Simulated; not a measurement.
## HfH₂ClOF₃: molecular dynamics (part 1 of 5)

The run: molecular dynamics of HfH₂ClOF₃. Method and program: RKS B3LYP/def2-SVP.

It belongs to a series of runs on one base structure; here: dynamics from the highest image of the converged band. Figures and captions count atoms from 1; the log counts them from 0 in places.

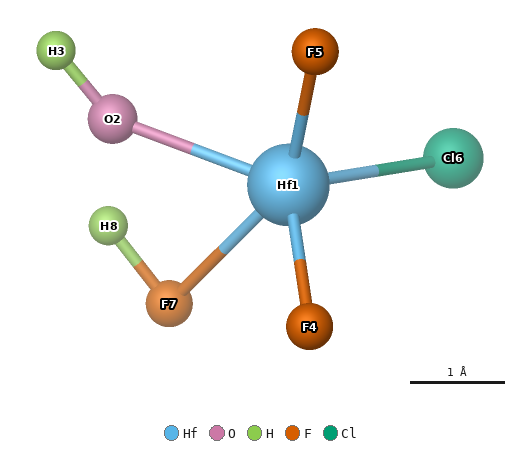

The starting structure (ball-and-stick view, seen at a tilt; atoms are numbered from 1 in the order of the input). Sticks mark near contacts. Bond lengths as drawn: Cl–Hf 2.37 Å, F–H 1.07 Å, F–Hf 1.91 to 2.25 Å, Hf–O 2.07 Å and H–O 0.96 Å.

## Input
```yaml
crystal:
  periodic: [false, false, false]
  atoms:
    - { symbol: Hf, position_ang: [0.019455, -0.292063, -0.003372] }
    - { symbol: O, position_ang: [-0.23211, -0.329561, 2.048361] }
    - { symbol: H, position_ang: [-0.636453, 0.168785, 2.766198] }
    - { symbol: F, position_ang: [1.702179, 0.134937, -0.800064] }
    - { symbol: F, position_ang: [-0.872845, 1.388951, -0.166343] }
    - { symbol: Cl, position_ang: [-1.31558, -1.741345, -1.314261] }
    - { symbol: F, position_ang: [1.027841, -1.929711, 1.154812] }
    - { symbol: H, position_ang: [0.542915, -1.400294, 1.944368] }
basis:
  gaussian: { orbitals: def2-SVP }
hamiltonian:
  xc: b3lyp
md:
  timestep: 0.5
  n_steps: 200
  ensemble: nve
  temperature: 300.0
  initial_velocities: maxwell_boltzmann
  seed: 6319
```

Machine: 4 threads of AMD EPYC (Zen 3), 24 GiB of memory available, shared host.

Command:
```bash
dft run input.yaml --threads 4 --pin off --max-ram 5120MiB --backend cpu --events-out ev --progress --plain --runs-dir out
```

## Output
```
Engine: dft, x86_64-unknown-linux-gnu
Functional definition: B3LYP
  parameter a0 = 0.2
  parameter ax = 0.72
  parameter ac = 0.81
  exchange = (1 - a0 - ax)*slater_x + ax*b88_x + a0*exact_x
  correlation = (1 - ac)*vwn_rpa_c + ac*lyp_c
1177 factors; integrals over basis functions are off by at most 3.8e-4 eV
mean field evaluation 1: about -24048.4929 eV, gradient 7.4e1 eV
mean field evaluation 2: about -24008.7021 eV, gradient 1.7e2 eV
mean field evaluation 4: about -24057.6155 eV, gradient 9.1e0 eV
mean field evaluation 8: about -24057.7795 eV, gradient 7.2e-1 eV
mean field evaluation 16: about -24057.7804 eV, gradient 1.2e-4 eV
mean field -24057.78037680 eV, -884.1071218982 hartree, gradient 6.5e-6 eV, S^2 0.000000; 0 other end points of the search recorded, 0 dependent functions left out
the calculation of the forces begins
reference -24057.78070183 eV, -884.1071338428 hartree; 33, 33 occupied and 83, 83 virtual orbitals, 1177 factors
md step     0: t =     0.00 fs  T =   300.0 K  F+E_penalty+E_count = -24057.78037680 eV  E_kin = 0.232668 eV  conserved = -24057.54770880 eV  (29 SCF iters)
these checks for a lower state are left out or cut short: starts, cluster_reference, orbital_swaps, neighbouring_geometries, increment
1177 factors; integrals over basis functions are off by at most 3.8e-4 eV
mean field -24057.77909244 eV, -884.1070746989 hartree, gradient 1.3e-5 eV, S^2 0.000000; 0 other end points of the search recorded, 0 dependent functions left out
the calculation of the forces begins
reference -24057.77941742 eV, -884.1070866414 hartree; 33, 33 occupied and 83, 83 virtual orbitals, 1177 factors
md step     1: t =     0.50 fs  T =   298.4 K  F+E_penalty+E_count = -24057.77909244 eV  E_kin = 0.231421 eV  conserved = -24057.54767149 eV  (31 SCF iters)
[... from here on the SCF iterations and repeated set-up lines of each step are left out, up to the last step ...]
md step     2: t =     1.00 fs  T =   294.2 K  F+E_penalty+E_count = -24057.77576401 eV  E_kin = 0.228160 eV  conserved = -24057.54760435 eV  (32 SCF iters)
md step     3: t =     1.50 fs  T =   288.6 K  F+E_penalty+E_count = -24057.77137595 eV  E_kin = 0.223831 eV  conserved = -24057.54754520 eV  (31 SCF iters)
md step     4: t =     2.00 fs  T =   282.7 K  F+E_penalty+E_count = -24057.76680981 eV  E_kin = 0.219282 eV  conserved = -24057.54752798 eV  (31 SCF iters)
md step     5: t =     2.50 fs  T =   276.9 K  F+E_penalty+E_count = -24057.76233708 eV  E_kin = 0.214778 eV  conserved = -24057.54755944 eV  (33 SCF iters)
md step     6: t =     3.00 fs  T =   270.6 K  F+E_penalty+E_count = -24057.75751359 eV  E_kin = 0.209898 eV  conserved = -24057.54761547 eV  (32 SCF iters)
md step     7: t =     3.50 fs  T =   262.9 K  F+E_penalty+E_count = -24057.75154284 eV  E_kin = 0.203886 eV  conserved = -24057.54765707 eV  (33 SCF iters)
md step     8: t =     4.00 fs  T =   253.0 K  F+E_penalty+E_count = -24057.74385520 eV  E_kin = 0.196199 eV  conserved = -24057.54765635 eV  (32 SCF iters)
md step     9: t =     4.50 fs  T =   241.0 K  F+E_penalty+E_count = -24057.73452714 eV  E_kin = 0.186917 eV  conserved = -24057.54761063 eV  (32 SCF iters)
md step    10: t =     5.00 fs  T =   227.9 K  F+E_penalty+E_count = -24057.72432430 eV  E_kin = 0.176785 eV  conserved = -24057.54753939 eV  (33 SCF iters)
md step    11: t =     5.50 fs  T =   215.2 K  F+E_penalty+E_count = -24057.71440173 eV  E_kin = 0.166930 eV  conserved = -24057.54747153 eV  (32 SCF iters)
md step    12: t =     6.00 fs  T =   204.3 K  F+E_penalty+E_count = -24057.70585207 eV  E_kin = 0.158420 eV  conserved = -24057.54743202 eV  (32 SCF iters)
md step    13: t =     6.50 fs  T =   195.8 K  F+E_penalty+E_count = -24057.69931097 eV  E_kin = 0.151878 eV  conserved = -24057.54743291 eV  (32 SCF iters)
md step    14: t =     7.00 fs  T =   189.9 K  F+E_penalty+E_count = -24057.69476590 eV  E_kin = 0.147296 eV  conserved = -24057.54746986 eV  (32 SCF iters)
md step    15: t =     7.50 fs  T =   185.8 K  F+E_penalty+E_count = -24057.69162861 eV  E_kin = 0.144105 eV  conserved = -24057.54752325 eV  (32 SCF iters)
md step    16: t =     8.00 fs  T =   182.4 K  F+E_penalty+E_count = -24057.68905017 eV  E_kin = 0.141485 eV  conserved = -24057.54756472 eV  (32 SCF iters)
md step    17: t =     8.50 fs  T =   179.0 K  F+E_penalty+E_count = -24057.68637039 eV  E_kin = 0.138802 eV  conserved = -24057.54756858 eV  (32 SCF iters)
md step    18: t =     9.00 fs  T =   175.3 K  F+E_penalty+E_count = -24057.68351376 eV  E_kin = 0.135986 eV  conserved = -24057.54752735 eV  (29 SCF iters)
md step    19: t =     9.50 fs  T =   172.3 K  F+E_penalty+E_count = -24057.68110534 eV  E_kin = 0.133647 eV  conserved = -24057.54745838 eV  (32 SCF iters)
md step    20: t =    10.00 fs  T =   171.2 K  F+E_penalty+E_count = -24057.68018672 eV  E_kin = 0.132786 eV  conserved = -24057.54740087 eV  (32 SCF iters)
md step    21: t =    10.50 fs  T =   173.1 K  F+E_penalty+E_count = -24057.68162436 eV  E_kin = 0.134233 eV  conserved = -24057.54739134 eV  (32 SCF iters)
md step    22: t =    11.00 fs  T =   178.1 K  F+E_penalty+E_count = -24057.68556037 eV  E_kin = 0.138121 eV  conserved = -24057.54743924 eV  (33 SCF iters)
md step    23: t =    11.50 fs  T =   185.4 K  F+E_penalty+E_count = -24057.69127112 eV  E_kin = 0.143751 eV  conserved = -24057.54751995 eV  (32 SCF iters)
md step    24: t =    12.00 fs  T =   193.3 K  F+E_penalty+E_count = -24057.69753653 eV  E_kin = 0.149945 eV  conserved = -24057.54759190 eV  (32 SCF iters)
md step    25: t =    12.50 fs  T =   200.7 K  F+E_penalty+E_count = -24057.70326959 eV  E_kin = 0.155647 eV  conserved = -24057.54762285 eV  (32 SCF iters)
md step    26: t =    13.00 fs  T =   206.8 K  F+E_penalty+E_count = -24057.70801248 eV  E_kin = 0.160407 eV  conserved = -24057.54760592 eV  (32 SCF iters)
md step    27: t =    13.50 fs  T =   212.1 K  F+E_penalty+E_count = -24057.71205147 eV  E_kin = 0.164494 eV  conserved = -24057.54755785 eV  (32 SCF iters)
md step    28: t =    14.00 fs  T =   217.5 K  F+E_penalty+E_count = -24057.71616361 eV  E_kin = 0.168657 eV  conserved = -24057.54750654 eV  (31 SCF iters)
md step    29: t =    14.50 fs  T =   224.0 K  F+E_penalty+E_count = -24057.72118226 eV  E_kin = 0.173705 eV  conserved = -24057.54747724 eV  (33 SCF iters)
md step    30: t =    15.00 fs  T =   232.2 K  F+E_penalty+E_count = -24057.72759610 eV  E_kin = 0.180113 eV  conserved = -24057.54748342 eV  (32 SCF iters)
md step    31: t =    15.50 fs  T =   242.2 K  F+E_penalty+E_count = -24057.73533197 eV  E_kin = 0.187809 eV  conserved = -24057.54752304 eV  (33 SCF iters)
md step    32: t =    16.00 fs  T =   253.0 K  F+E_penalty+E_count = -24057.74378591 eV  E_kin = 0.196206 eV  conserved = -24057.54757960 eV  (33 SCF iters)
md step    33: t =    16.50 fs  T =   263.6 K  F+E_penalty+E_count = -24057.75208603 eV  E_kin = 0.204458 eV  conserved = -24057.54762765 eV  (33 SCF iters)
md step    34: t =    17.00 fs  T =   273.2 K  F+E_penalty+E_count = -24057.75949424 eV  E_kin = 0.211851 eV  conserved = -24057.54764324 eV  (33 SCF iters)
md step    35: t =    17.50 fs  T =   281.3 K  F+E_penalty+E_count = -24057.76577918 eV  E_kin = 0.218162 eV  conserved = -24057.54761686 eV  (33 SCF iters)
md step    36: t =    18.00 fs  T =   288.6 K  F+E_penalty+E_count = -24057.77135953 eV  E_kin = 0.223797 eV  conserved = -24057.54756288 eV  (31 SCF iters)
md step    37: t =    18.50 fs  T =   296.0 K  F+E_penalty+E_count = -24057.77708350 eV  E_kin = 0.229568 eV  conserved = -24057.54751545 eV  (34 SCF iters)
md step    38: t =    19.00 fs  T =   304.6 K  F+E_penalty+E_count = -24057.78371003 eV  E_kin = 0.236200 eV  conserved = -24057.54750973 eV  (33 SCF iters)
md step    39: t =    19.50 fs  T =   314.4 K  F+E_penalty+E_count = -24057.79138284 eV  E_kin = 0.243825 eV  conserved = -24057.54755742 eV  (33 SCF iters)
md step    40: t =    20.00 fs  T =   324.7 K  F+E_penalty+E_count = -24057.79945790 eV  E_kin = 0.251822 eV  conserved = -24057.54763607 eV  (34 SCF iters)
md step    41: t =    20.50 fs  T =   334.1 K  F+E_penalty+E_count = -24057.80684133 eV  E_kin = 0.259140 eV  conserved = -24057.54770128 eV  (34 SCF iters)
md step    42: t =    21.00 fs  T =   341.6 K  F+E_penalty+E_count = -24057.81265654 eV  E_kin = 0.264944 eV  conserved = -24057.54771256 eV  (34 SCF iters)
md step    43: t =    21.50 fs  T =   347.1 K  F+E_penalty+E_count = -24057.81685366 eV  E_kin = 0.269199 eV  conserved = -24057.54765508 eV  (33 SCF iters)
md step    44: t =    22.00 fs  T =   351.9 K  F+E_penalty+E_count = -24057.82042922 eV  E_kin = 0.272883 eV  conserved = -24057.54754632 eV  (33 SCF iters)
md step    45: t =    22.50 fs  T =   358.1 K  F+E_penalty+E_count = -24057.82514870 eV  E_kin = 0.277720 eV  conserved = -24057.54742823 eV  (32 SCF iters)
md step    46: t =    23.00 fs  T =   368.2 K  F+E_penalty+E_count = -24057.83289431 eV  E_kin = 0.285545 eV  conserved = -24057.54734909 eV  (33 SCF iters)
md step    47: t =    23.50 fs  T =   383.7 K  F+E_penalty+E_count = -24057.84491388 eV  E_kin = 0.297570 eV  conserved = -24057.54734352 eV  (33 SCF iters)
md step    48: t =    24.00 fs  T =   404.7 K  F+E_penalty+E_count = -24057.86128973 eV  E_kin = 0.313873 eV  conserved = -24057.54741709 eV  (32 SCF iters)
md step    49: t =    24.50 fs  T =   429.8 K  F+E_penalty+E_count = -24057.88086874 eV  E_kin = 0.333328 eV  conserved = -24057.54754103 eV  (32 SCF iters)
md step    50: t =    25.00 fs  T =   456.5 K  F+E_penalty+E_count = -24057.90170951 eV  E_kin = 0.354044 eV  conserved = -24057.54766572 eV  (32 SCF iters)
md step    51: t =    25.50 fs  T =   482.4 K  F+E_penalty+E_count = -24057.92185837 eV  E_kin = 0.374116 eV  conserved = -24057.54774203 eV  (32 SCF iters)
md step    52: t =    26.00 fs  T =   505.9 K  F+E_penalty+E_count = -24057.94011606 eV  E_kin = 0.392373 eV  conserved = -24057.54774333 eV  (32 SCF iters)
md step    53: t =    26.50 fs  T =   527.1 K  F+E_penalty+E_count = -24057.95644767 eV  E_kin = 0.408769 eV  conserved = -24057.54767852 eV  (32 SCF iters)
md step    54: t =    27.00 fs  T =   547.0 K  F+E_penalty+E_count = -24057.97184167 eV  E_kin = 0.424254 eV  conserved = -24057.54758801 eV  (32 SCF iters)
md step    55: t =    27.50 fs  T =   567.5 K  F+E_penalty+E_count = -24057.98768778 eV  E_kin = 0.440166 eV  conserved = -24057.54752208 eV  (31 SCF iters)
md step    56: t =    28.00 fs  T =   589.9 K  F+E_penalty+E_count = -24058.00500391 eV  E_kin = 0.457491 eV  conserved = -24057.54751325 eV  (32 SCF iters)
md step    57: t =    28.50 fs  T =   614.2 K  F+E_penalty+E_count = -24058.02392954 eV  E_kin = 0.476368 eV  conserved = -24057.54756131 eV  (32 SCF iters)
md step    58: t =    29.00 fs  T =   639.6 K  F+E_penalty+E_count = -24058.04372111 eV  E_kin = 0.496083 eV  conserved = -24057.54763857 eV  (32 SCF iters)
md step    59: t =    29.50 fs  T =   664.6 K  F+E_penalty+E_count = -24058.06316406 eV  E_kin = 0.515452 eV  conserved = -24057.54771178 eV  (32 SCF iters)
md step    60: t =    30.00 fs  T =   687.7 K  F+E_penalty+E_count = -24058.08108739 eV  E_kin = 0.533327 eV  conserved = -24057.54775989 eV  (32 SCF iters)
md step    61: t =    30.50 fs  T =   707.8 K  F+E_penalty+E_count = -24058.09670447 eV  E_kin = 0.548926 eV  conserved = -24057.54777846 eV  (32 SCF iters)
md step    62: t =    31.00 fs  T =   724.5 K  F+E_penalty+E_count = -24058.10970116 eV  E_kin = 0.561929 eV  conserved = -24057.54777254 eV  (31 SCF iters)
md step    63: t =    31.50 fs  T =   738.1 K  F+E_penalty+E_count = -24058.12016522 eV  E_kin = 0.572417 eV  conserved = -24057.54774833 eV  (31 SCF iters)
md step    64: t =    32.00 fs  T =   748.8 K  F+E_penalty+E_count = -24058.12848363 eV  E_kin = 0.580774 eV  conserved = -24057.54771002 eV  (31 SCF iters)
md step    65: t =    32.50 fs  T =   757.6 K  F+E_penalty+E_count = -24058.13525603 eV  E_kin = 0.587592 eV  conserved = -24057.54766361 eV  (32 SCF iters)
md step    66: t =    33.00 fs  T =   765.3 K  F+E_penalty+E_count = -24058.14118193 eV  E_kin = 0.593560 eV  conserved = -24057.54762157 eV  (31 SCF iters)
md step    67: t =    33.50 fs  T =   772.7 K  F+E_penalty+E_count = -24058.14687347 eV  E_kin = 0.599275 eV  conserved = -24057.54759842 eV  (32 SCF iters)
md step    68: t =    34.00 fs  T =   780.2 K  F+E_penalty+E_count = -24058.15265301 eV  E_kin = 0.605053 eV  conserved = -24057.54759976 eV  (32 SCF iters)
md step    69: t =    34.50 fs  T =   787.7 K  F+E_penalty+E_count = -24058.15849142 eV  E_kin = 0.610877 eV  conserved = -24057.54761452 eV  (32 SCF iters)
md step    70: t =    35.00 fs  T =   795.0 K  F+E_penalty+E_count = -24058.16418602 eV  E_kin = 0.616564 eV  conserved = -24057.54762216 eV  (32 SCF iters)
md step    71: t =    35.50 fs  T =   802.1 K  F+E_penalty+E_count = -24058.16965723 eV  E_kin = 0.622044 eV  conserved = -24057.54761297 eV  (32 SCF iters)
md step    72: t =    36.00 fs  T =   809.1 K  F+E_penalty+E_count = -24058.17508226 eV  E_kin = 0.627484 eV  conserved = -24057.54759782 eV  (32 SCF iters)
md step    73: t =    36.50 fs  T =   816.4 K  F+E_penalty+E_count = -24058.18072823 eV  E_kin = 0.633132 eV  conserved = -24057.54759618 eV  (32 SCF iters)
md step    74: t =    37.00 fs  T =   824.0 K  F+E_penalty+E_count = -24058.18666637 eV  E_kin = 0.639053 eV  conserved = -24057.54761384 eV  (32 SCF iters)
md step    75: t =    37.50 fs  T =   831.7 K  F+E_penalty+E_count = -24058.19268427 eV  E_kin = 0.645048 eV  conserved = -24057.54763639 eV  (29 SCF iters)
md step    76: t =    38.00 fs  T =   839.2 K  F+E_penalty+E_count = -24058.19849010 eV  E_kin = 0.650846 eV  conserved = -24057.54764439 eV  (32 SCF iters)
md step    77: t =    38.50 fs  T =   846.3 K  F+E_penalty+E_count = -24058.20399020 eV  E_kin = 0.656356 eV  conserved = -24057.54763374 eV  (32 SCF iters)
md step    78: t =    39.00 fs  T =   853.2 K  F+E_penalty+E_count = -24058.20935400 eV  E_kin = 0.661735 eV  conserved = -24057.54761948 eV  (31 SCF iters)
md step    79: t =    39.50 fs  T =   860.2 K  F+E_penalty+E_count = -24058.21479382 eV  E_kin = 0.667170 eV  conserved = -24057.54762371 eV  (32 SCF iters)
md step    80: t =    40.00 fs  T =   867.2 K  F+E_penalty+E_count = -24058.22022950 eV  E_kin = 0.672570 eV  conserved = -24057.54765986 eV  (32 SCF iters)
md step    81: t =    40.50 fs  T =   873.4 K  F+E_penalty+E_count = -24058.22508632 eV  E_kin = 0.677364 eV  conserved = -24057.54772221 eV  (32 SCF iters)
md step    82: t =    41.00 fs  T =   877.6 K  F+E_penalty+E_count = -24058.22838169 eV  E_kin = 0.680594 eV  conserved = -24057.54778791 eV  (32 SCF iters)
md step    83: t =    41.50 fs  T =   878.4 K  F+E_penalty+E_count = -24058.22907176 eV  E_kin = 0.681242 eV  conserved = -24057.54783015 eV  (31 SCF iters)
md step    84: t =    42.00 fs  T =   875.0 K  F+E_penalty+E_count = -24058.22646713 eV  E_kin = 0.678634 eV  conserved = -24057.54783317 eV  (31 SCF iters)
md step    85: t =    42.50 fs  T =   867.4 K  F+E_penalty+E_count = -24058.22048885 eV  E_kin = 0.672689 eV  conserved = -24057.54779944 eV  (31 SCF iters)
md step    86: t =    43.00 fs  T =   856.0 K  F+E_penalty+E_count = -24058.21165666 eV  E_kin = 0.663913 eV  conserved = -24057.54774337 eV  (32 SCF iters)
md step    87: t =    43.50 fs  T =   842.2 K  F+E_penalty+E_count = -24058.20088398 eV  E_kin = 0.653203 eV  conserved = -24057.54768086 eV  (33 SCF iters)
md step    88: t =    44.00 fs  T =   827.3 K  F+E_penalty+E_count = -24058.18922012 eV  E_kin = 0.641593 eV  conserved = -24057.54762677 eV  (31 SCF iters)
md step    89: t =    44.50 fs  T =   812.3 K  F+E_penalty+E_count = -24058.17759590 eV  E_kin = 0.630000 eV  conserved = -24057.54759619 eV  (31 SCF iters)
md step    90: t =    45.00 fs  T =   798.1 K  F+E_penalty+E_count = -24058.16657736 eV  E_kin = 0.618979 eV  conserved = -24057.54759868 eV  (32 SCF iters)
md step    91: t =    45.50 fs  T =   784.7 K  F+E_penalty+E_count = -24058.15622176 eV  E_kin = 0.608595 eV  conserved = -24057.54762701 eV  (32 SCF iters)
md step    92: t =    46.00 fs  T =   771.7 K  F+E_penalty+E_count = -24058.14619268 eV  E_kin = 0.598536 eV  conserved = -24057.54765635 eV  (32 SCF iters)
md step    93: t =    46.50 fs  T =   758.8 K  F+E_penalty+E_count = -24058.13613505 eV  E_kin = 0.588474 eV  conserved = -24057.54766089 eV  (32 SCF iters)
md step    94: t =    47.00 fs  T =   745.8 K  F+E_penalty+E_count = -24058.12606286 eV  E_kin = 0.578429 eV  conserved = -24057.54763347 eV  (29 SCF iters)
md step    95: t =    47.50 fs  T =   733.5 K  F+E_penalty+E_count = -24058.11646694 eV  E_kin = 0.568876 eV  conserved = -24057.54759060 eV  (32 SCF iters)
md step    96: t =    48.00 fs  T =   722.7 K  F+E_penalty+E_count = -24058.10806439 eV  E_kin = 0.560504 eV  conserved = -24057.54756068 eV  (32 SCF iters)
md step    97: t =    48.50 fs  T =   714.1 K  F+E_penalty+E_count = -24058.10136828 eV  E_kin = 0.553804 eV  conserved = -24057.54756471 eV  (31 SCF iters)
md step    98: t =    49.00 fs  T =   707.6 K  F+E_penalty+E_count = -24058.09636179 eV  E_kin = 0.548758 eV  conserved = -24057.54760377 eV  (32 SCF iters)
md step    99: t =    49.50 fs  T =   702.5 K  F+E_penalty+E_count = -24058.09247304 eV  E_kin = 0.544814 eV  conserved = -24057.54765861 eV  (32 SCF iters)
md step   100: t =    50.00 fs  T =   697.8 K  F+E_penalty+E_count = -24058.08885975 eV  E_kin = 0.541158 eV  conserved = -24057.54770166 eV  (32 SCF iters)
md step   101: t =    50.50 fs  T =   692.5 K  F+E_penalty+E_count = -24058.08482244 eV  E_kin = 0.537109 eV  conserved = -24057.54771394 eV  (31 SCF iters)
md step   102: t =    51.00 fs  T =   686.5 K  F+E_penalty+E_count = -24058.08008364 eV  E_kin = 0.532386 eV  conserved = -24057.54769751 eV  (31 SCF iters)
md step   103: t =    51.50 fs  T =   679.6 K  F+E_penalty+E_count = -24058.07476173 eV  E_kin = 0.527091 eV  conserved = -24057.54767049 eV  (31 SCF iters)
md step   104: t =    52.00 fs  T =   672.4 K  F+E_penalty+E_count = -24058.06911742 eV  E_kin = 0.521469 eV  conserved = -24057.54764850 eV  (31 SCF iters)
md step   105: t =    52.50 fs  T =   664.9 K  F+E_penalty+E_count = -24058.06333474 eV  E_kin = 0.515702 eV  conserved = -24057.54763302 eV  (31 SCF iters)
md step   106: t =    53.00 fs  T =   657.4 K  F+E_penalty+E_count = -24058.05750774 eV  E_kin = 0.509890 eV  conserved = -24057.54761823 eV  (31 SCF iters)
md step   107: t =    53.50 fs  T =   650.0 K  F+E_penalty+E_count = -24058.05173942 eV  E_kin = 0.504135 eV  conserved = -24057.54760481 eV  (31 SCF iters)
md step   108: t =    54.00 fs  T =   642.8 K  F+E_penalty+E_count = -24058.04616191 eV  E_kin = 0.498563 eV  conserved = -24057.54759869 eV  (31 SCF iters)
md step   109: t =    54.50 fs  T =   636.0 K  F+E_penalty+E_count = -24058.04087926 eV  E_kin = 0.493281 eV  conserved = -24057.54759784 eV  (31 SCF iters)
md step   110: t =    55.00 fs  T =   629.8 K  F+E_penalty+E_count = -24058.03600229 eV  E_kin = 0.488414 eV  conserved = -24057.54758810 eV  (31 SCF iters)
```

Cost: the B3LYP/def2-SVP dynamics run behind this (8 atoms in its input) took 6.2 min (wall time) on 4 threads of AMD EPYC 7B13 (Zen 3). The machine was shared, so the time is rough. The program was a development build.
